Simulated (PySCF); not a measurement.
# Single-point calculation, with input and output: C$_{4}$H$_{10}$S (charge +1)

C$_{4}$H$_{10}$S, charge +1, multiplicity 2, computed with B3LYP/6-31G*, UKS (PySCF 2.14.0).

The geometry is that of the parent species in another charge or spin state. The geometry comes from this level: PBE0-D4/def2-TZVP.

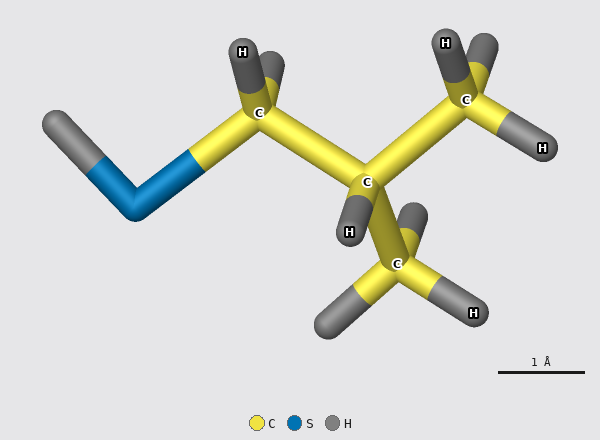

Figure 1. The structure as given in the input (stick view, seen at a tilt). Bond lengths as drawn: C–C 1.52 Å, C–H 1.09 to 1.10 Å, C–S 1.82 Å and H–S 1.34 Å.

Input (calc.py)
```python
from pyscf import gto, dft

system = gto.M(
    atom='''
C     -1.995551    -1.274620     1.659180
C      0.438983    -0.042897     0.751544
C      2.388425    -2.032023     0.030047
C     -0.004157     1.716816    -1.483813
S     -2.037881     4.336355    -0.583736
H     -3.399617     0.122076     2.237247
H     -2.833266    -2.420928     0.154580
H     -1.630456    -2.514470     3.269037
H      1.215094     1.096608     2.299986
H      4.171570    -1.171063    -0.556713
H      1.701698    -3.200062    -1.532757
H      2.781677    -3.286612     1.621763
H      1.797319     2.477809    -2.139359
H     -0.879290     0.669908    -3.035845
H     -1.853821     5.617400    -2.763535
''',
    verbose=3,
    unit='bohr',
    basis='6-31g*',
    charge=1,
    spin=1,
    max_memory=1860,
)

ks = dft.UKS(system, xc='b3lyp')
ks.grids.level = 5
ks.conv_tol = 1e-10
ks.kernel()
if not ks.converged:
    ks = ks.newton().run(ks.mo_coeff, ks.mo_occ)

e_final = ks.e_tot
print('E(%s) = %.9f' % ('B3LYP', e_final))
```

Command:
```bash
OMP_NUM_THREADS=1 python calc.py
```

What the program printed
```
WARN: HOMO -0.276205571268311 >= LUMO -0.276205571268311

converged SCF energy = -556.303083929294  <S^2> = 0.75333685  2S+1 = 2.0033341
E(B3LYP) = -556.303083929
```

Key numbers

```json
{"quantity": "outcome", "value": "converged"}
{"quantity": "total energy", "value": "−556.303084 hartree"}
{"quantity": "basis functions", "value": "94"}
{"quantity": "⟨S²⟩", "value": "0.753"}
{"quantity": "hardware", "value": "1 thread of Arm Neoverse V2, 24 GiB of memory available, shared host"}
{"quantity": "wall time", "value": "73 s"}
{"quantity": "peak memory", "value": "0.51 GiB"}
```

Notes

Further notes kept with the run: dipole of an ion depends on the origin.
